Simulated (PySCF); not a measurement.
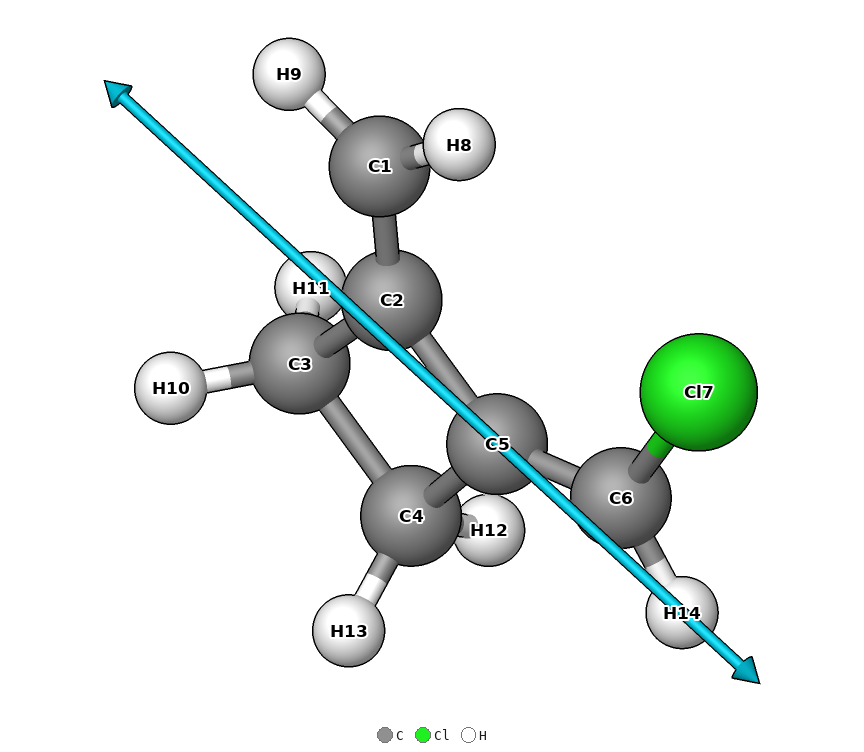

The double arrow shows the direction of the transition dipole to excited singlet state 1 (its length means nothing). Computed geometry: GFN2-xTB optimisation. No frequency run is at hand to confirm it as a minimum. Level of theory: TDDFT PBE0/def2-SVPD, vertical, gas phase, core orbitals frozen in the response (PySCF 2.14.0).

Give its energy, strength and character.

4.97 eV (249 nm), oscillator strength 0.28, mainly HOMO → LUMO (weight 0.97); transition dipole 3.85 D.

Cost: the TDDFT PBE0/def2-SVPD run behind this (14 atoms in its input) took 23 s (wall time) on one thread of Arm Neoverse V2, with a peak memory of 0.84 GiB. The host was shared with other jobs.
